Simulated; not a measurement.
# Nb2Cu: one candidate structure, part 3 of 4

Where does Nb2Cu go from the start given, AlB2 type (P6/mmm, No. 191)?

DFT PBE, scalar-relativistic, plane waves, PAW. The steps go on from the part before.

### Step 4. Coarse relaxation

Input file input.yaml:

```yaml
crystal:
  lattice:
    - [4.5422951444, 0.0, 0.0]
    - [-2.2711475722, 3.9337429865, 0.0]
    - [0.0, 0.0, 2.7714084831]
  atoms:
    - { symbol: Nb, position: [0.3333333333, 0.6666666667, 0.5] }
    - { symbol: Nb, position: [0.6666666667, 0.3333333333, 0.5] }
    - { symbol: Cu, position: [0.0, 0.0, 0.0] }
basis:
  ecutwfc: 420
kpoints:
  mp_grid: { grid: [6, 6, 6] }
hamiltonian:
  xc: pbe
scf:
  occupations: { method: gaussian, width: 0.1 }
  lower_state_search: "off"
output:
  forces: true
  stress: true
  eigenvalues: true
relax:
  adjacent_minimum: "off"
  f_tol: 0.04
  max_steps: 70
  cell: { stress_tol: 0.4 }
```

Launch:

```console
$ dft run input.yaml --threads 1 --pin off --max-ram 2560MiB --backend cpu --events-out ev --progress --plain --runs-dir out
```

The log of the run:

```text
Warning: RAYON_NUM_THREADS=1 ignored (pool sized by the plan → 1); use --threads N
Engine: dft, x86_64-unknown-linux-gnu
Pseudopotentials: kind: paw
Pseudopotential: Nb, paw, valence charge 13, recommended cutoff 420 eV (normal), Nb.paw
Pseudopotential: Cu, paw, valence charge 19, recommended cutoff 420 eV (normal), Cu.paw
Functional definition: PBE
  parameter kappa = 0.804
  parameter beta = 0.06672455060314922
  exchange = pbe_x(kappa = kappa, mu = beta*pi^2/3)
  correlation = pbe_c(beta = beta)
Crystal: 3 atoms, lattice volume = 49.520 Å³
Basis set: ecut = 420 eV, 963 PW (Γ), exchange–correlation on 64×64×40 points (8 copies of the dense FFT grid, shifted against one another)
Bands: 27, of which v1, the nominal top of the filled ones, is band 23 counted from 1 (22 counted from 0)
Symmetry: 24 space group operations
Space group: P6/mmm (ITA 191), of the structure as read, at distance tolerance 3.7e-5 Å
k-points: 28 of 216
Non-local potential: Nb, projectors of the file, l = 0: 3, l = 1: 2, l = 2: 2, l = 3: 1
Non-local potential: Cu, projectors of the file, l = 0: 3, l = 1: 2, l = 2: 3, l = 3: 1
PAW form: soft (Blöchl's): semilocal exchange-correlation on the pseudo side does not see the compensation charge
PAW one-centre angular grid: Nb, 590 points (default); XC on 64 Gauss nodes
PAW one-centre angular grid: Cu, 590 points (default); XC on 64 Gauss nodes
Initial density: superposition of atomic densities (neutral atoms: chi_scale 0, normalization atom), corrected by the library's trained network
Initial wavefunctions: pseudopotential atomic-orbital guess
Functional: x = pbe(κ = 0.804, μ = 0.2195149727645171), c = pbe(β = 0.06672455060314922)
SCF iter   1: F=—  HF=-15728.496381 eV  |F-HF|=—  |Δ(HF+E_count)|=         —  Δρ=1.07e-2  dr2=3.20e-2  ethr=1.77e-3  ⟨swp⟩=4.9  Hψ=2620  notcnv=0
preconditioner: auto → none  [metal: Δε(μ)=0.024 eV  Ē_g=4.383 eV  σ=0.100 eV  W_gap=0.14  n_scr=8 (ndim 8)  ℏωp=24.2 eV  f_vac=0.000  D(μ)=3.68/eV (n_scr^D=44)  sad-step TF]
SCF iter   2: F=—  HF=-15728.493853 eV  |F-HF|=—  |Δ(HF+E_count)|=   2.53e-3  Δρ=5.68e-3  dr2=9.37e-3  ethr=7.11e-5  ⟨swp⟩=2.1  Hψ=1286  notcnv=0
SCF iter   3: F=—  HF=-15728.492684 eV  |F-HF|=—  |Δ(HF+E_count)|=   1.17e-3  Δρ=2.11e-3  dr2=1.29e-3  ethr=2.08e-5  ⟨swp⟩=2.8  Hψ=1255  notcnv=0
SCF iter   4: F=—  HF=-15728.492387 eV  |F-HF|=—  |Δ(HF+E_count)|=   2.97e-4  Δρ=4.98e-4  dr2=6.38e-5  ethr=2.87e-6  ⟨swp⟩=2.0  Hψ=1335  notcnv=0
SCF iter   5: F=—  HF=-15728.492390 eV  |F-HF|=—  |Δ(HF+E_count)|=   2.54e-6  Δρ=9.47e-5  dr2=3.06e-6  ethr=1.42e-7  ⟨swp⟩=2.0  Hψ=1034  notcnv=0
SCF iter   6: F=—  HF=-15728.492390 eV  |F-HF|=—  |Δ(HF+E_count)|=   1.68e-7  Δρ=2.05e-5  dr2=1.41e-7  ethr=6.79e-9  ⟨swp⟩=2.1  Hψ=1201  notcnv=0
SCF iter   7: F=-15728.492390 eV  HF=-15728.492390 eV  |F-HF|=1.49e-9  |Δ(HF+E_count)|=   2.93e-8  Δρ=1.82e-6  dr2=1.61e-9  ethr=2.22e-10  ⟨swp⟩=4.2  Hψ=2505  notcnv=0
SCF 1 converged in 7 iterations: F = -15728.492390 eV  dr2 = 1.61e-9
relax step   1: F+E_penalty+E_count = -15728.49238950 eV  Δ(F+E_penalty+E_count) = +0.000e0 eV  max|allowed force component| = 1.850e-16 eV/Å  Δτ_max = 0.0000 Å  P = +0.473 GPa  Ω = 49.520 Å³  (7 SCF iters, dr2 threshold 1.00e-7 eV, accepted)
Crystal: 3 atoms, lattice volume = 49.692 Å³
Basis set: ecut = 420 eV, 951 PW (Γ), exchange–correlation on 64×64×40 points (8 copies of the dense FFT grid, shifted against one another)
Initial density: handed on by an earlier stage of this run
Initial wavefunctions: those handed on with the density
iter 1 solved again at ethr=3.48e-5 eV; its pass at ethr=3.10e-3 eV (dr2=1.56e-2 eV) is discarded
SCF iter   1: F=—  HF=-15728.529077 eV  |F-HF|=—  |Δ(HF+E_count)|=         —  Δρ=5.72e-3  dr2=1.65e-2  ethr=3.48e-5  ⟨swp⟩=1.1  Hψ=3835  notcnv=0
preconditioner: auto → none  [metal: Δε(μ)=0.055 eV  Ē_g=4.389 eV  σ=0.100 eV  W_gap=0.30  n_scr=8 (ndim 8)  ℏωp=24.1 eV  f_vac=0.000  D(μ)=3.90/eV (n_scr^D=44)]
SCF iter   2: F=—  HF=-15728.524798 eV  |F-HF|=—  |Δ(HF+E_count)|=   4.28e-3  Δρ=1.71e-3  dr2=3.95e-4  ethr=3.48e-5  ⟨swp⟩=2.4  Hψ=1138  notcnv=0
SCF iter   3: F=—  HF=-15728.524765 eV  |F-HF|=—  |Δ(HF+E_count)|=   3.36e-5  Δρ=7.54e-4  dr2=8.16e-5  ethr=8.77e-7  ⟨swp⟩=2.6  Hψ=1255  notcnv=0
SCF iter   4: F=—  HF=-15728.524775 eV  |F-HF|=—  |Δ(HF+E_count)|=   1.02e-5  Δρ=2.69e-4  dr2=1.90e-5  ethr=1.81e-7  ⟨swp⟩=2.1  Hψ=1049  notcnv=0
iter 5 did not close the SCF: its close was put off for the readings that it lacked (scf_convergence_deferred on its scf_iter line)
SCF iter   5: F=-15728.524771 eV  HF=-15728.524771 eV  |F-HF|=5.83e-8  |Δ(HF+E_count)|=   3.50e-6  Δρ=2.83e-5  dr2=1.38e-7  ethr=4.21e-8  ⟨swp⟩=2.0  Hψ=1004  notcnv=0
SCF iter   6: F=-15728.524771 eV  HF=-15728.524771 eV  |F-HF|=2.44e-9  |Δ(HF+E_count)|=   9.37e-8  Δρ=5.36e-6  dr2=7.98e-9  ethr=3.06e-10  ⟨swp⟩=2.7  Hψ=2887  notcnv=0
SCF 2 converged in 6 iterations: F = -15728.524771 eV  dr2 = 7.98e-9
relax step   2: F+E_penalty+E_count = -15728.52477134 eV  Δ(F+E_penalty+E_count) = -3.238e-2 eV  max|allowed force component| = 8.327e-17 eV/Å  Δτ_max = 0.0000 Å  P = -0.265 GPa  Ω = 49.692 Å³  energy of the carried Pulay correction = -5.332e-5 eV  (6 SCF iters, dr2 threshold 3.00e-7 eV, accepted)
Crystal: 3 atoms, lattice volume = 48.884 Å³
Basis set: ecut = 420 eV, 939 PW (Γ), exchange–correlation on 64×64×40 points (8 copies of the dense FFT grid, shifted against one another)
iter 1 solved again at ethr=1.64e-4 eV; its pass at ethr=3.10e-3 eV (dr2=7.38e-2 eV) is discarded
SCF iter   1: F=—  HF=-15728.526110 eV  |F-HF|=—  |Δ(HF+E_count)|=         —  Δρ=1.21e-2  dr2=7.59e-2  ethr=1.64e-4  ⟨swp⟩=1.4  Hψ=3918  notcnv=0
preconditioner: auto → none  [metal: Δε(μ)=0.011 eV  Ē_g=4.431 eV  σ=0.100 eV  W_gap=0.06  n_scr=8 (ndim 8)  ℏωp=24.3 eV  f_vac=0.000  D(μ)=5.13/eV (n_scr^D=68)]
SCF iter   2: F=—  HF=-15728.513123 eV  |F-HF|=—  |Δ(HF+E_count)|=   1.30e-2  Δρ=2.18e-3  dr2=1.72e-3  ethr=1.64e-4  ⟨swp⟩=2.5  Hψ=1110  notcnv=0
SCF iter   3: F=—  HF=-15728.512617 eV  |F-HF|=—  |Δ(HF+E_count)|=   5.06e-4  Δρ=8.61e-4  dr2=2.05e-4  ethr=3.83e-6  ⟨swp⟩=2.5  Hψ=1315  notcnv=0
SCF iter   4: F=—  HF=-15728.512626 eV  |F-HF|=—  |Δ(HF+E_count)|=   9.15e-6  Δρ=2.28e-4  dr2=1.30e-5  ethr=4.56e-7  ⟨swp⟩=1.8  Hψ=823  notcnv=0
SCF iter   5: F=—  HF=-15728.512629 eV  |F-HF|=—  |Δ(HF+E_count)|=   2.69e-6  Δρ=5.68e-5  dr2=7.84e-7  ethr=2.89e-8  ⟨swp⟩=2.1  Hψ=1068  notcnv=0
SCF iter   6: F=-15728.512629 eV  HF=-15728.512629 eV  |F-HF|=1.31e-7  |Δ(HF+E_count)|=   1.85e-7  Δρ=2.45e-5  dr2=1.44e-7  ethr=6.67e-10  ⟨swp⟩=6.5  Hψ=3556  notcnv=0
SCF 3 converged in 6 iterations: F = -15728.512629 eV  dr2 = 1.44e-7
relax step   3: F+E_penalty+E_count = -15728.51262882 eV  Δ(F+E_penalty+E_count) = +1.214e-2 eV  max|allowed force component| = 5.551e-17 eV/Å  Δτ_max = 0.0000 Å  P = +2.633 GPa  Ω = 48.884 Å³  energy of the carried Pulay correction = +1.702e-4 eV  (6 SCF iters, dr2 threshold 3.00e-7 eV, rejected (line search))
Crystal: 3 atoms, lattice volume = 49.787 Å³
iter 1 solved again at ethr=1.01e-4 eV; its pass at ethr=3.10e-3 eV (dr2=4.52e-2 eV) is discarded
SCF iter   1: F=—  HF=-15728.535925 eV  |F-HF|=—  |Δ(HF+E_count)|=         —  Δρ=9.62e-3  dr2=4.60e-2  ethr=1.01e-4  ⟨swp⟩=1.0  Hψ=3842  notcnv=0
preconditioner: auto → none  [metal: Δε(μ)=0.069 eV  Ē_g=4.458 eV  σ=0.100 eV  W_gap=0.37  n_scr=8 (ndim 8)  ℏωp=24.1 eV  f_vac=0.000  D(μ)=3.06/eV (n_scr^D=32)]
SCF iter   2: F=—  HF=-15728.528521 eV  |F-HF|=—  |Δ(HF+E_count)|=   7.40e-3  Δρ=1.27e-3  dr2=3.34e-4  ethr=1.01e-4  ⟨swp⟩=2.3  Hψ=974  notcnv=0
SCF iter   3: F=—  HF=-15728.528344 eV  |F-HF|=—  |Δ(HF+E_count)|=   1.77e-4  Δρ=7.64e-4  dr2=1.94e-4  ethr=7.42e-7  ⟨swp⟩=2.0  Hψ=1394  notcnv=0
SCF iter   4: F=—  HF=-15728.528331 eV  |F-HF|=—  |Δ(HF+E_count)|=   1.35e-5  Δρ=2.42e-4  dr2=1.80e-5  ethr=4.31e-7  ⟨swp⟩=2.0  Hψ=903  notcnv=0
SCF iter   5: F=—  HF=-15728.528342 eV  |F-HF|=—  |Δ(HF+E_count)|=   1.14e-5  Δρ=8.55e-5  dr2=1.19e-6  ethr=4.00e-8  ⟨swp⟩=2.0  Hψ=1001  notcnv=0
SCF iter   6: F=—  HF=-15728.528348 eV  |F-HF|=—  |Δ(HF+E_count)|=   5.57e-6  Δρ=1.54e-5  dr2=7.32e-8  ethr=2.65e-9  ⟨swp⟩=2.1  Hψ=1077  notcnv=0
SCF iter   7: F=-15728.528348 eV  HF=-15728.528348 eV  |F-HF|=1.72e-9  |Δ(HF+E_count)|=   1.95e-8  Δρ=2.50e-6  dr2=1.72e-9  ethr=4.27e-12  ⟨swp⟩=3.8  Hψ=3463  notcnv=0
the search or the solves at the SCF's close seem to have found levels that the self-consistency loop had missed (the run counts 1). By its estimate they hold under 1e-12 electrons; where the run keeps them, the occupations were computed again with them
SCF 4 converged in 7 iterations: F = -15728.528348 eV  dr2 = 1.72e-9
relax step   4: F+E_penalty+E_count = -15728.52834760 eV  Δ(F+E_penalty+E_count) = -3.576e-3 eV  max|allowed force component| = 3.701e-17 eV/Å  Δτ_max = 0.0000 Å  P = -0.454 GPa  Ω = 49.787 Å³  energy of the carried Pulay correction = -8.186e-5 eV  (7 SCF iters, accepted)
Crystal: 3 atoms, lattice volume = 49.643 Å³
iter 1 solved again at ethr=1.85e-6 eV; its pass at ethr=3.10e-3 eV (dr2=8.30e-4 eV) is discarded
SCF iter   1: F=—  HF=-15728.528710 eV  |F-HF|=—  |Δ(HF+E_count)|=         —  Δρ=1.37e-3  dr2=8.43e-4  ethr=1.85e-6  ⟨swp⟩=1.7  Hψ=3079  notcnv=0
preconditioner: auto → none  [metal: Δε(μ)=0.089 eV  Ē_g=4.402 eV  σ=0.100 eV  W_gap=0.47  n_scr=8 (ndim 8)  ℏωp=24.2 eV  f_vac=0.000  D(μ)=3.51/eV (n_scr^D=32)]
SCF iter   2: F=—  HF=-15728.528613 eV  |F-HF|=—  |Δ(HF+E_count)|=   9.74e-5  Δρ=1.22e-4  dr2=1.56e-5  ethr=1.85e-6  ⟨swp⟩=1.9  Hψ=863  notcnv=0
SCF iter   3: F=—  HF=-15728.528610 eV  |F-HF|=—  |Δ(HF+E_count)|=   2.62e-6  Δρ=1.06e-4  dr2=4.44e-6  ethr=3.46e-8  ⟨swp⟩=2.0  Hψ=1205  notcnv=0
iter 4 did not close the SCF: its close was put off for the readings that it lacked (scf_convergence_deferred on its scf_iter line)
SCF iter   4: F=-15728.528610 eV  HF=-15728.528610 eV  |F-HF|=3.66e-8  |Δ(HF+E_count)|=   5.60e-7  Δρ=1.90e-5  dr2=4.65e-8  ethr=9.86e-9  ⟨swp⟩=2.0  Hψ=905  notcnv=0
iter 5 did not close the SCF: its close was put off for the readings that it lacked (scf_convergence_deferred on its scf_iter line)
SCF iter   5: F=-15728.528610 eV  HF=-15728.528610 eV  |F-HF|=4.46e-9  |Δ(HF+E_count)|=   4.55e-8  Δρ=4.83e-6  dr2=3.13e-9  ethr=1.03e-10  ⟨swp⟩=2.0  Hψ=1378  notcnv=0
SCF iter   6: F=-15728.528610 eV  HF=-15728.528610 eV  |F-HF|=1.44e-9  |Δ(HF+E_count)|=   6.22e-9  Δρ=2.10e-6  dr2=2.20e-9  ethr=6.96e-12  ⟨swp⟩=1.5  Hψ=2306  notcnv=0
SCF 5 converged in 6 iterations: F = -15728.528610 eV  dr2 = 2.20e-9
relax step   5: F+E_penalty+E_count = -15728.52860978 eV  Δ(F+E_penalty+E_count) = -2.622e-4 eV  max|allowed force component| = 3.180e-17 eV/Å  Δτ_max = 0.0000 Å  P = -0.039 GPa  Ω = 49.643 Å³  energy of the carried Pulay correction = -4.147e-5 eV  (6 SCF iters, dr2 threshold 3.00e-7 eV, accepted)
Basis set: ecut = 420 eV, 951 PW (Γ), exchange–correlation on 64×64×36 points (8 copies of the dense FFT grid, shifted against one another)
Initial wavefunctions: pseudopotential atomic-orbital guess (no wavefunctions were taken with the density)
iter 1 solved again at ethr=2.65e-8 eV; its pass at ethr=3.10e-3 eV (dr2=1.19e-5 eV) is discarded
SCF iter   1: F=—  HF=-15728.528426 eV  |F-HF|=—  |Δ(HF+E_count)|=         —  Δρ=3.87e-4  dr2=1.75e-6  ethr=2.65e-8  ⟨swp⟩=3.0  Hψ=4843  notcnv=0
preconditioner: auto → none  [metal: Δε(μ)=0.091 eV  Ē_g=4.412 eV  σ=0.100 eV  W_gap=0.47  n_scr=8 (ndim 8)  ℏωp=24.2 eV  f_vac=0.000  D(μ)=3.49/eV (n_scr^D=32)]
SCF iter   2: F=—  HF=-15728.528577 eV  |F-HF|=—  |Δ(HF+E_count)|=   1.51e-4  Δρ=1.93e-4  dr2=4.44e-7  ethr=3.89e-9  ⟨swp⟩=1.0  Hψ=756  notcnv=0
SCF iter   3: F=—  HF=-15728.528621 eV  |F-HF|=—  |Δ(HF+E_count)|=   4.42e-5  Δρ=1.26e-5  dr2=3.89e-8  ethr=9.87e-10  ⟨swp⟩=2.3  Hψ=996  notcnv=0
iter 4 did not close the SCF: its close was put off for the readings that it lacked (scf_convergence_deferred on its scf_iter line)
SCF iter   4: F=-15728.528621 eV  HF=-15728.528621 eV  |F-HF|=3.90e-9  |Δ(HF+E_count)|=   1.02e-8  Δρ=2.12e-6  dr2=3.05e-10  ethr=8.65e-11  ⟨swp⟩=2.1  Hψ=1167  notcnv=0
iter 5 did not close the SCF: its close was put off for the readings that it lacked (scf_convergence_deferred on its scf_iter line)
SCF iter   5: F=-15728.528621 eV  HF=-15728.528621 eV  |F-HF|=1.46e-11  |Δ(HF+E_count)|=   3.89e-9  Δρ=3.78e-7  dr2=3.91e-11  ethr=1.00e-12  ⟨swp⟩=2.3  Hψ=1222  notcnv=0
SCF iter   6: F=-15728.528621 eV  HF=-15728.528621 eV  |F-HF|=0.00e0  |Δ(HF+E_count)|=  3.64e-11  Δρ=9.19e-8  dr2=2.89e-12  ethr=1.00e-12  ⟨swp⟩=2.0  Hψ=2225  notcnv=0
SCF 6 converged in 6 iterations: F = -15728.528621 eV  dr2 = 2.89e-12
relax step   6: F+E_penalty+E_count = -15728.52862120 eV  Δ(F+E_penalty+E_count) = -1.142e-5 eV  max|allowed force component| = 3.180e-17 eV/Å  Δτ_max = 0.0000 Å  P = -0.040 GPa  Ω = 49.643 Å³  stress off target by 4.23e-2 GPa  SCF on the basis re-selected at this cell (its energy is not comparable with the rows above)  (6 SCF iters)
basis re-selected at this cell: Δ(F+E_penalty+E_count) = -1.142e-5 eV, ΔP = -0.001 GPa vs the last step (what re-selecting the basis moved, of the pressure what is left beyond the Pulay correction that the steps carried, after the strain that the cell walked since its last selection, with what the two solves' SCF thresholds leave and, on support functions, any second-order correction that the steps lacked; it is no measure of the basis error at this ecutwfc). The dense FFT grid was sized anew with the basis: this SCF ran on 32×32×18 points, the steps before it on 32×32×20, so part of this shift can come from that change (see relax.cell in the input reference). This SCF's stress stands 4.23e-2 GPa from its target on what of the cell is left free (relax.cell.stress_tol is 4.00e-1 GPa) and its largest allowed force component is 3.18e-17 eV/Å (relax.f_tol is 4.00e-2 eV/Å): within both
SCF converged after 6 iterations
Free energy (F): -15728.528621 eV
Harris-Foulkes:  -15728.528621 eV  (|F-HF|=0.00e0)
Internal energy: -15728.511163 eV  (E = F + TS)
E sigma→0 (E₀):  -15728.519892 eV
Entropy (-TS):   -0.017458 eV (-5.819 meV/atom)
Fermi energy:    16.867916 eV
--- Per-component energies (eV) ---
  E_band       = -518.656003
  E_kinetic    = 1090.374045
  E_local      = -6177.187060  (includes V_loc(G=0)·N_el)
  E_nonlocal   = 629.760102
  E_hartree    = 2572.002643
  E_xc         = -440.354509
  E_vxc        = -541.125804  (∫ρ·V_xc dr)
  E_paw        = -7808.528318  (= ΣΔE_a)
  E_vpaw       = -664.482972  (= ΣTr[D̂ρ^β])
  E_aug_tail   = 0.000290  (compensation charges beyond the density's cutoff)
  E_ewald      = -5594.578356
  E_smearing   = -0.017458  (= −TS)
  E_closure    = 0.000000  (closes the sum)
  Σ components = -15728.528621   (vs F -15728.528621, Δ=0.00e0)
--- Forces (eV/Å), atoms counted from 1 ---
  atom   1  Nb     0.00000000    -0.00000000    -0.00000000
  atom   2  Nb     0.00000000     0.00000000     0.00000000
  atom   3  Cu     0.00000000    -0.00000000     0.00000000
  max |Σ_I F_I| component: 2.78e-17 eV/Å
--- Stress (GPa, compression-positive) ---
       -0.042288      -0.000000      -0.000000
        0.000000      -0.042288      -0.000000
        0.000000      -0.000000      -0.034863
  P = ⅓ Tr σ = -0.0398 GPa (-0.398 kbar)
--- Band table (eV; the first three rows and the last of 28) ---
  k-point 0: bands = ["-95.6027", "-52.9746", "-52.9482", "-52.9482", "-37.7482", "-37.4089", "-14.2383", "-14.2383", "-13.1557", "-13.1557", "-13.0284", "-12.7941", "9.9858", "13.1153", "14.1211", "14.1211", "14.6546", "14.6688", "14.6688", "15.1061", "15.1061", "15.5116", "17.0032", "17.0032", "19.5413", "19.5413", "21.6849"]
  k-point 1: bands = ["-95.6021", "-52.9823", "-52.9476", "-52.9476", "-37.6953", "-37.3589", "-14.1844", "-14.1844", "-13.4546", "-13.1813", "-13.1145", "-13.1145", "10.6795", "13.6220", "13.9741", "13.9741", "14.1202", "14.1202", "15.4786", "15.8308", "15.8308", "16.8000", "16.8000", "17.0355", "18.3481", "18.3481", "20.4408"]
  k-point 2: bands = ["-95.6011", "-52.9976", "-52.9463", "-52.9463", "-37.5876", "-37.2573", "-14.2490", "-14.0746", "-14.0746", "-13.9093", "-13.0308", "-13.0308", "12.3817", "13.4198", "13.4198", "13.6569", "13.6569", "14.2539", "15.9702", "15.9702", "16.5758", "16.5758", "17.1925", "18.0601", "18.0601", "18.9230", "18.9230"]
  k-point 27: bands = ["-95.6005", "-53.0052", "-52.9457", "-52.9457", "-37.3714", "-37.3714", "-14.4391", "-14.4391", "-14.1544", "-13.5078", "-13.5078", "-12.8340", "12.1860", "13.6595", "13.6595", "14.2770", "14.2770", "14.6574", "14.6574", "14.6631", "15.3574", "16.9325", "16.9325", "18.7165", "19.6078", "20.9863", "20.9863"]
--- Relaxed structure (5 steps of the walk, 4 accepted, 1 SCFs on fresh bases) ---
  F+E_penalty+E_count = -15728.52862120 eV   max|allowed force component| = 3.180e-17 eV/Å   (the final SCF, on the basis selected at the relaxed cell)
  cell:  # Å, volume = 49.6426 Å³
    - [4.62105535278668, -1.0174221025992592e-32, 1.1825070454858006e-18]
    - [-2.31052767639334, 4.001951327807325, -5.91253522742899e-19]
    - [7.214876957611734e-19, 9.689971001838858e-34, 2.6843627053480876]
  atoms:
    - { symbol: Nb, position: [0.33333333333333326, 0.6666666666666665, 0.5] }
    - { symbol: Nb, position: [0.6666666666666666, 0.33333333333333326, 0.5] }
    - { symbol: Cu, position: [5.981288546424296e-35, 4.895922156042344e-35, 2.3182538441796384e-69] }
```

Run time: 15 s. Hardware: 1 thread of Intel Xeon at 2.70GHz, shared host; peak memory 0.38 GiB.

Step by step:

| step | energy from step 1 (eV/cell) | largest force component (eV/Å) | pressure (GPa) | volume (Å³) |
| --- | --- | --- | --- | --- |
| 1 | 0.0000 | 0.0000 | 0.47 | 49.52 |
| 2 | -0.0324 | 0.0000 | -0.26 | 49.69 |
| 3 | -0.0202 | 0.0000 | 2.63 | 48.88 |
| 4 | -0.0360 | 0.0000 | -0.45 | 49.79 |
| 5 | -0.0362 | 0.0000 | -0.04 | 49.64 |
| 6 | -0.0362 | 0.0000 | -0.04 | 49.64 |

Step 1 is the start. Step 6 repeats the geometry before it on a plane-wave basis chosen anew for that cell, so its energy need not be comparable with the rows above. Step 3 was tried and not accepted.

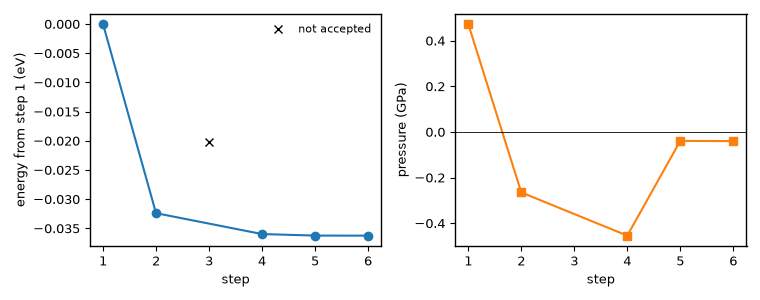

Energy and pressure along the relaxation.

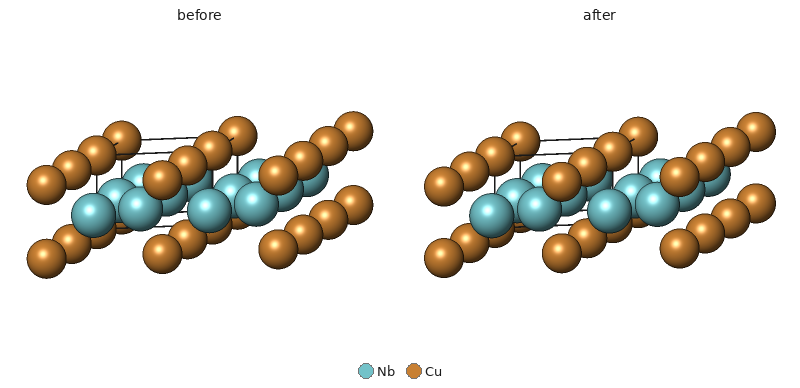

Before and after, at one scale.

|  | before | after | change |
| --- | --- | --- | --- |
| a (Å) | 4.542 | 4.621 | +1.7 % |
| b (Å) | 4.542 | 4.621 | +1.7 % |
| c (Å) | 2.771 | 2.684 | -3.1 % |
| volume (Å³/atom) | 16.51 | 16.55 | +0.2 % |
| shortest distance (Å) | 2.622 | 2.668 | +1.7 % |
| space group (0.01 Å) | P6/mmm | P6/mmm | same |

The run keeps the 24 symmetry operations of the start, so it could not have lowered the symmetry.

(Part 3 of 4 ends here.)
